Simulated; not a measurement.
# SrLa3Cr4O12: geometry relaxation (part 1 of 3)

SrLa3Cr4O12 (20 atoms in the cell), computed with DFT PBE+U, scalar-relativistic, plane waves, PAW, Ueff = 3.7 eV on Cr d, spin-polarised.

The structure was built on a prototype by a generator; it need not be a known phase. Figures and captions count atoms from 1; the log counts them from 0 in places.

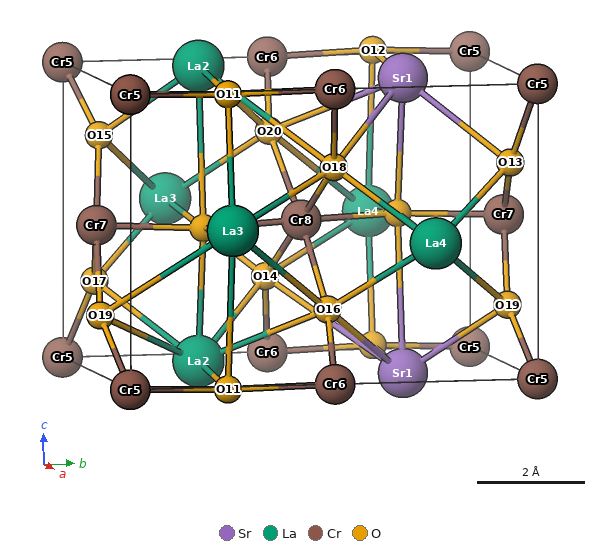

*The structure as given in the input (ball-and-stick view of the cell of the calculation, set on other vectors, seen slightly off an axis; atoms are numbered from 1 in the order of the input).*

Input:
```yaml
crystal:
  lattice:
    - [5.5528324392, 0.0, -0.0018932484]
    - [0.0, 7.8212169742, 0.0]
    - [-0.0019061792, 0.0, 5.5374537217]
  atoms:
    - { symbol: Sr, position: [0.9746640666, 0.25, 0.5065010888] }
    - { symbol: La, position: [0.0322829369, 0.75, 0.493824344] }
    - { symbol: La, position: [0.5290746911, 0.75, 0.002945448] }
    - { symbol: La, position: [0.4670180757, 0.25, 0.9921765053] }
    - { symbol: Cr, position: [-0.0006307785, 0.0014602382, -0.0005808734], spin: 2.55 }
    - { symbol: Cr, position: [-0.0006307785, 0.4985397618, -0.0005808734], spin: 2.55 }
    - { symbol: Cr, position: [0.501914602, 0.0013453584, 0.5000448891], spin: 2.58 }
    - { symbol: Cr, position: [0.501914602, 0.4986546416, 0.5000448891], spin: 2.58 }
    - { symbol: O, position: [0.5077972358, 0.25, 0.4264955386] }
    - { symbol: O, position: [0.49063423, 0.75, 0.5673421651] }
    - { symbol: O, position: [0.9836290431, 0.75, 0.9294736756] }
    - { symbol: O, position: [0.0204505076, 0.25, 0.061578015] }
    - { symbol: O, position: [0.7110300638, 0.0333701295, 0.7896103196] }
    - { symbol: O, position: [0.2818065662, 0.5405783722, 0.2187347963] }
    - { symbol: O, position: [0.7813572558, 0.9587021679, 0.2800515268] }
    - { symbol: O, position: [0.2217468974, 0.4709450451, 0.7219709513] }
    - { symbol: O, position: [0.2818065662, 0.9594216278, 0.2187347963] }
    - { symbol: O, position: [0.7110300638, 0.4666298705, 0.7896103196] }
    - { symbol: O, position: [0.2217468974, 0.0290549549, 0.7219709513] }
    - { symbol: O, position: [0.7813572558, 0.5412978321, 0.2800515268] }
basis:
  ecutwfc: 420
kpoints:
  mp_grid: { grid: [6, 6, 6] }
hamiltonian:
  xc: pbe
  hubbard: { sites: [{ species: Cr, l: d, u_eff: 3.7 }] }
scf:
  occupations: { method: gaussian, width: 0.1 }
output:
  forces: true
  stress: true
  eigenvalues: true
  populations: true
  write_density: true
  write_potential: true
  elf: true
  volumetric_format: npy
magnetization:
  spin_polarized: true
relax:
  adjacent_minimum: "off"
  f_tol: 0.005
  max_steps: 80
  cell: { stress_tol: 0.05 }
```

Command:
```bash
dft run input.yaml --threads 8 --pin off --max-ram 22528MiB --backend cpu --events-out ev --progress --plain --runs-dir out
```

The program's output:
```
Sr: projections on atomic orbitals take those of the free atom [Ar 3d10] 4s2 4p6 5s2, of charge +0.00 (hamiltonian.pseudopotentials.projection_atoms); the dataset's partial waves leave at most 2.8e-6 of an orbital's norm unspanned inside its sphere
La: projections on atomic orbitals take those of the free atom [Kr 4d10] 4f0 5s2 5p6 5d1 6s2, of charge +0.00 (hamiltonian.pseudopotentials.projection_atoms); the dataset's partial waves leave at most 1.9e-5 of an orbital's norm unspanned inside its sphere
Cr: projections on atomic orbitals take those of the free atom [Ne] 3s2 3p6 3d5 4s1, of charge +0.00 (hamiltonian.pseudopotentials.projection_atoms); the dataset's partial waves leave at most 7.0e-7 of an orbital's norm unspanned inside its sphere
O: projections on atomic orbitals take those of the free atom [He] 2s2 2p4, of charge +0.00 (hamiltonian.pseudopotentials.projection_atoms); the dataset's partial waves leave at most 1.9e-8 of an orbital's norm unspanned inside its sphere
Engine: dft, aarch64-unknown-linux-gnu
Pseudopotentials: kind: paw
Pseudopotential: Sr, paw, valence charge 10, recommended cutoff 420 eV (normal), Sr.paw
Pseudopotential: La, paw, valence charge 11, recommended cutoff 420 eV (normal), La.paw
Pseudopotential: Cr, paw, valence charge 14, recommended cutoff 420 eV (normal), Cr.paw
Pseudopotential: O, paw, valence charge 6, recommended cutoff 420 eV (normal), O.paw
Functional definition: PBE
  parameter kappa = 0.804
  parameter beta = 0.06672455060314922
  exchange = pbe_x(kappa = kappa, mu = beta*pi^2/3)
  correlation = pbe_c(beta = beta)
Crystal: 20 atoms, lattice volume = 240.491 Å³
Basis set: ecut = 420 eV, 4731 PW (Γ), exchange–correlation on 80×108×80 points (8 copies of the dense FFT grid, shifted against one another)
Bands: 111, of which v1, the nominal top of the filled ones, is band 86 counted from 1 (85 counted from 0)
Symmetry: 2 space group operations
Space group: Pm (ITA 6), of the structure as read, at distance tolerance 6.2e-5 Å
Magnetic group: BNS 6.18 (UNI 25), of the structure as read, at distance tolerance 6.2e-5 Å
k-points: 80 of 216 (time reversal used)
Non-local potential: Sr, projectors of the file, l = 0: 3, l = 1: 2, l = 2: 2
Non-local potential: La, projectors of the file, l = 0: 3, l = 1: 2, l = 2: 2, l = 3: 3
Non-local potential: Cr, projectors of the file, l = 0: 3, l = 1: 2, l = 2: 3, l = 3: 1
Non-local potential: O, projectors of the file, l = 0: 2, l = 1: 2, l = 2: 1
PAW form: soft (Blöchl's): semilocal exchange-correlation on the pseudo side does not see the compensation charge
PAW one-centre angular grid: Sr, 110 points (default); XC on 64 Gauss nodes
PAW one-centre angular grid: La, 590 points (default); XC on 64 Gauss nodes
PAW one-centre angular grid: Cr, 590 points (default); XC on 64 Gauss nodes
PAW one-centre angular grid: O, 110 points (default); XC on 64 Gauss nodes
Initial density: superposition of atomic densities (chi_scale 0.1, normalization cell, long waves kept (reshape's long-wave potential 0.04 eV rms))
Starting moments: Σ|m| = 10.26 μB on 4 of 20 sites
Initial wavefunctions: pseudopotential atomic-orbital guess
Functional: x = pbe(κ = 0.804, μ = 0.2195149727645171), c = pbe(β = 0.06672455060314922)
SCF iter   1: F=—  HF=-42627.480324 eV  |F-HF|=—  |Δ(HF+E_count)|=         —  Δρ=5.59e-2 (↑4.62e-2 ↓5.59e-2)  dr2=2.92e1  dr2_m=1.39e0  M=11.000 μB ∫|m|=12.236 μB  β_m=1.00  ethr=3.10e-3  ⟨swp⟩=6.1  Hψ=64361  notcnv=0
preconditioner: auto → Kerker (q_TF=auto, 2.578 Å⁻¹)  [metal: Δε(μ)=0.001 eV  Ē_g=10.439 eV  σ=0.100 eV  W_gap=0.01  n_scr=66 (ndim 8)  ℏωp=27.4 eV  f_vac=0.000  D(μ)=10.53/eV (n_scr^D=98)]
spin=Collinear: Kerker preconditioning applied to the charge; magnetization (m = ρ↑ − ρ↓) channel mixes plain (no charge-response kernel on spin).
SCF iter   2: F=—  HF=-42627.184812 eV  |F-HF|=—  |Δ(HF+E_count)|=   2.96e-1  Δρ=2.97e-2 (↑2.26e-2 ↓2.97e-2)  dr2=5.79e0  dr2_m=5.00e-1  M=11.000 μB ∫|m|=12.442 μB  β_m=1.00  ethr=3.10e-3  ⟨swp⟩=3.1  Hψ=39953  notcnv=0  defer=771
SCF iter   3: F=—  HF=-42627.751037 eV  |F-HF|=—  |Δ(HF+E_count)|=   5.66e-1  Δρ=1.37e-2 (↑1.37e-2 ↓1.36e-2)  dr2=2.17e0  dr2_m=1.79e-2  M=11.000 μB ∫|m|=12.446 μB  β_m=1.00  ethr=3.10e-3  ⟨swp⟩=2.9  Hψ=26550  notcnv=0  defer=2127
SCF iter   4: F=—  HF=-42627.875196 eV  |F-HF|=—  |Δ(HF+E_count)|=   1.24e-1  Δρ=8.76e-3 (↑8.76e-3 ↓4.60e-3)  dr2=3.06e-1  dr2_m=1.68e-2  M=11.000 μB ∫|m|=12.550 μB  β_m=1.00  ethr=1.27e-3  ⟨swp⟩=4.4  Hψ=37244  notcnv=0  defer=2682
SCF iter   5: F=—  HF=-42628.297487 eV  |F-HF|=—  |Δ(HF+E_count)|=   4.22e-1  Δρ=4.49e-3 (↑4.49e-3 ↓2.76e-3)  dr2=1.06e-1  dr2_m=6.58e-3  M=11.000 μB ∫|m|=12.410 μB  β_m=0.30  ethr=1.79e-4  ⟨swp⟩=3.6  Hψ=42095  notcnv=0  defer=2634
SCF iter   6: F=—  HF=-42628.522626 eV  |F-HF|=—  |Δ(HF+E_count)|=   2.25e-1  Δρ=3.04e-3 (↑3.04e-3 ↓2.17e-3)  dr2=4.95e-2  dr2_m=2.86e-3  M=11.000 μB ∫|m|=12.371 μB  β_m=0.30  ethr=6.19e-5  ⟨swp⟩=2.6  Hψ=21399  notcnv=0  defer=2631
SCF iter   7: F=—  HF=-42628.648916 eV  |F-HF|=—  |Δ(HF+E_count)|=   1.26e-1  Δρ=2.03e-3 (↑1.88e-3 ↓2.03e-3)  dr2=3.58e-2  dr2_m=1.45e-3  M=11.000 μB ∫|m|=12.376 μB  β_m=0.30  ethr=2.90e-5  ⟨swp⟩=3.1  Hψ=30741  notcnv=0  defer=2635
Mixer restart at iter 7: flushing history
spin-set hold released at iteration 7 (site moments contracting): the magnetisation degrees of freedom join the quasi-Newton model from the next iteration; the mixer history was flushed
SCF iter   8: F=—  HF=-42628.709410 eV  |F-HF|=—  |Δ(HF+E_count)|=   6.05e-2  Δρ=1.28e-3 (↑1.28e-3 ↓9.22e-4)  dr2=5.63e-3  dr2_m=1.92e-3  M=11.000 μB ∫|m|=12.322 μB  β_m=0.57  ethr=2.09e-5  ⟨swp⟩=2.4  Hψ=24981  notcnv=0  defer=2625
SCF iter   9: F=—  HF=-42628.786637 eV  |F-HF|=—  |Δ(HF+E_count)|=   7.72e-2  Δρ=1.48e-3 (↑1.48e-3 ↓1.06e-3)  dr2=1.10e-2  dr2_m=1.53e-3  M=11.000 μB ∫|m|=12.243 μB  β_m=0.62  ethr=3.29e-6  ⟨swp⟩=3.1  Hψ=31774  notcnv=0  defer=2618
Mixer restart at iter 9: flushing history
SCF iter  10: F=—  HF=-42625.490589 eV  |F-HF|=—  |Δ(HF+E_count)|=         —  Δρ=2.09e-3 (↑2.09e-3 ↓4.85e-4)  dr2=9.59e-3  dr2_m=2.40e-3  M=11.000 μB ∫|m|=12.254 μB  β_m=1.00  ethr=3.29e-6  ⟨swp⟩=3.4  Hψ=39083  notcnv=0  defer=2589
Mixer restart at iter 10: flushing history
SCF iter  11: F=—  HF=-42628.800068 eV  |F-HF|=—  |Δ(HF+E_count)|=    3.31e0  Δρ=3.41e-3 (↑3.41e-3 ↓8.86e-4)  dr2=3.75e-2  dr2_m=4.54e-3  M=11.000 μB ∫|m|=12.135 μB  β_m=0.62  ethr=2.92e-5  ⟨swp⟩=2.9  Hψ=33938  notcnv=0  defer=2598
SCF iter  12: F=—  HF=-42628.799799 eV  |F-HF|=—  |Δ(HF+E_count)|=   2.69e-4  Δρ=2.59e-3 (↑2.59e-3 ↓1.23e-3)  dr2=3.43e-2  dr2_m=2.19e-3  M=11.000 μB ∫|m|=12.157 μB  β_m=0.49  ethr=2.19e-5  ⟨swp⟩=3.0  Hψ=32214  notcnv=0  defer=2622
SCF iter  13: F=—  HF=-42628.795963 eV  |F-HF|=—  |Δ(HF+E_count)|=   3.84e-3  Δρ=8.80e-4 (↑8.80e-4 ↓3.12e-4)  dr2=1.80e-3  dr2_m=5.42e-4  M=11.000 μB ∫|m|=12.136 μB  β_m=0.59  ethr=2.00e-5  ⟨swp⟩=2.1  Hψ=23696  notcnv=0  defer=2623
SCF iter  14: F=—  HF=-42628.796443 eV  |F-HF|=—  |Δ(HF+E_count)|=   4.80e-4  Δρ=4.99e-4 (↑4.99e-4 ↓1.10e-4)  dr2=8.14e-4  dr2_m=1.19e-4  M=11.000 μB ∫|m|=12.125 μB  β_m=0.59  ethr=1.05e-6  ⟨swp⟩=2.0  Hψ=28199  notcnv=0  defer=2617
SCF iter  15: F=—  HF=-42628.796655 eV  |F-HF|=—  |Δ(HF+E_count)|=   2.12e-4  Δρ=2.56e-4 (↑2.56e-4 ↓4.81e-5)  dr2=3.75e-4  dr2_m=3.43e-5  M=11.000 μB ∫|m|=12.116 μB  β_m=0.76  ethr=4.76e-7  ⟨swp⟩=2.0  Hψ=25186  notcnv=0  defer=2617
SCF iter  16: F=—  HF=-42628.796693 eV  |F-HF|=—  |Δ(HF+E_count)|=   3.82e-5  Δρ=1.21e-4 (↑1.21e-4 ↓9.40e-5)  dr2=1.08e-4  dr2_m=2.15e-6  M=11.000 μB ∫|m|=12.113 μB  β_m=0.67  ethr=2.19e-7  ⟨swp⟩=2.0  Hψ=21823  notcnv=0  defer=2617
SCF iter  17: F=—  HF=-42628.796683 eV  |F-HF|=—  |Δ(HF+E_count)|=   1.02e-5  Δρ=8.29e-5 (↑8.29e-5 ↓2.75e-5)  dr2=2.90e-5  dr2_m=3.45e-6  M=11.000 μB ∫|m|=12.113 μB  β_m=0.84  ethr=6.34e-8  ⟨swp⟩=2.0  Hψ=22398  notcnv=0  defer=2617
SCF iter  18: F=—  HF=-42628.796683 eV  |F-HF|=—  |Δ(HF+E_count)|=   1.39e-7  Δρ=4.64e-5 (↑4.64e-5 ↓1.60e-5)  dr2=1.00e-5  dr2_m=9.18e-7  M=11.000 μB ∫|m|=12.114 μB  β_m=0.84  ethr=1.69e-8  ⟨swp⟩=2.0  Hψ=23046  notcnv=0  defer=2604
SCF iter  19: F=—  HF=-42628.796682 eV  |F-HF|=—  |Δ(HF+E_count)|=         —  Δρ=2.04e-5 (↑2.04e-5 ↓1.02e-5)  dr2=2.59e-6  dr2_m=1.83e-7  M=11.000 μB ∫|m|=12.114 μB  β_m=1.00  ethr=5.85e-9  ⟨swp⟩=2.0  Hψ=23156  notcnv=0  defer=2604
Mixer restart at iter 19: flushing history
SCF iter  20: F=—  HF=-42627.476219 eV  |F-HF|=—  |Δ(HF+E_count)|=         —  Δρ=9.63e-3 (↑9.63e-3 ↓1.31e-5)  dr2=2.07e-1  dr2_m=5.11e-2  M=11.000 μB ∫|m|=12.568 μB  ethr=2.92e-5  ⟨swp⟩=2.5  Hψ=29563  notcnv=0  defer=2616
Mixer restart at iter 20: flushing history
SCF iter  21: F=—  HF=-42628.796682 eV  |F-HF|=—  |Δ(HF+E_count)|=         —  Δρ=1.51e-5 (↑1.51e-5 ↓1.06e-5)  dr2=2.18e-6  dr2_m=4.30e-8  M=11.000 μB ∫|m|=12.114 μB  β_m=0.84  ethr=1.52e-9  ⟨swp⟩=3.8  Hψ=47993  notcnv=0  defer=2135
SCF iter  22: F=—  HF=-42628.796682 eV  |F-HF|=—  |Δ(HF+E_count)|=   1.79e-8  Δρ=1.62e-5 (↑1.62e-5 ↓1.03e-5)  dr2=1.90e-6  dr2_m=5.82e-8  M=11.000 μB ∫|m|=12.114 μB  β_m=0.69  ethr=1.28e-9  ⟨swp⟩=2.0  Hψ=30896  notcnv=0  defer=2137
SCF iter  23: F=—  HF=-42628.796682 eV  |F-HF|=—  |Δ(HF+E_count)|=         —  Δρ=6.11e-6 (↑6.11e-6 ↓3.12e-6)  dr2=5.33e-7  dr2_m=1.99e-8  M=11.000 μB ∫|m|=12.114 μB  β_m=1.00  ethr=1.11e-9  ⟨swp⟩=2.0  Hψ=22482  notcnv=0  defer=2137
Mixer restart at iter 23: flushing history
SCF iter  24: F=—  HF=-42627.456912 eV  |F-HF|=—  |Δ(HF+E_count)|=         —  Δρ=1.11e-2 (↑1.11e-2 ↓2.49e-6)  dr2=3.13e-1  dr2_m=6.76e-2  M=11.000 μB ∫|m|=12.572 μB  ethr=2.92e-5  ⟨swp⟩=2.7  Hψ=30137  notcnv=0  defer=2352
Mixer restart at iter 24: flushing history
SCF iter  25: F=—  HF=-42628.796682 eV  |F-HF|=—  |Δ(HF+E_count)|=         —  Δρ=6.49e-6 (↑6.49e-6 ↓3.26e-6)  dr2=6.21e-7  dr2_m=1.38e-8  M=11.000 μB ∫|m|=12.114 μB  β_m=0.69  ethr=3.12e-10  ⟨swp⟩=3.0  Hψ=44328  notcnv=0  defer=2119
SCF iter  26: F=—  HF=-42628.796682 eV  |F-HF|=—  |Δ(HF+E_count)|=   1.25e-8  Δρ=1.03e-5 (↑1.03e-5 ↓2.55e-6)  dr2=7.18e-7  dr2_m=4.64e-8  M=11.000 μB ∫|m|=12.114 μB  β_m=0.56  ethr=3.12e-10  ⟨swp⟩=2.1  Hψ=26695  notcnv=0  defer=2137
SCF iter  27: F=—  HF=-42628.796682 eV  |F-HF|=—  |Δ(HF+E_count)|=   4.05e-8  Δρ=3.15e-6 (↑3.15e-6 ↓1.98e-6)  dr2=2.86e-7  dr2_m=3.25e-9  M=11.000 μB ∫|m|=12.114 μB  β_m=0.71  ethr=3.12e-10  ⟨swp⟩=2.0  Hψ=18947  notcnv=0  defer=2137
SCF iter  28: F=-42628.796682 eV  HF=-42628.796682 eV  |F-HF|=9.01e-8  |Δ(HF+E_count)|=   3.87e-8  Δρ=3.56e-6 (↑3.56e-6 ↓1.97e-6)  dr2=9.99e-8  dr2_m=2.17e-9  M=11.000 μB ∫|m|=12.114 μB  ethr=5.85e-11  ⟨swp⟩=19.3  Hψ=182408  notcnv=0
SCF 1 converged in 28 iterations: F = -42628.796682 eV  dr2 = 9.99e-8
  greatest PAW one-centre occupation: 1.000 electrons in one spin orbital (limit 2), on the Cr atom at site 5 (counted from 0), in its partial waves of l = 0
relax step   1: F+E_penalty+E_count = -42628.79668167 eV  Δ(F+E_penalty+E_count) = +0.000e0 eV  max|allowed force component| = 3.434e-2 eV/Å  Δτ_max = 0.0000 Å  P = +0.144 GPa  Ω = 240.491 Å³  (28 SCF iters, dr2 threshold 1.00e-7 eV, accepted)
Crystal: 20 atoms, lattice volume = 240.688 Å³
Basis set: ecut = 420 eV, 4735 PW (Γ), exchange–correlation on 80×108×80 points (8 copies of the dense FFT grid, shifted against one another)
Initial density: handed on by an earlier stage of this run
Starting moments: Σ|m| = 10.26 μB on 4 of 20 sites; this step starts from the density that it was given
Initial wavefunctions: those handed on with the density
iter 1 solved again at ethr=9.34e-7 eV; its pass at ethr=3.10e-3 eV (dr2=1.60e-3 eV) is discarded
```

Timing: the PBE+U cell relaxation behind this (20 atoms in its input) took 16 min (wall time) on 8 threads of Arm Neoverse V1, with a peak memory of 5.4 GiB. The host was shared, so the time is rough. The program was a development build.
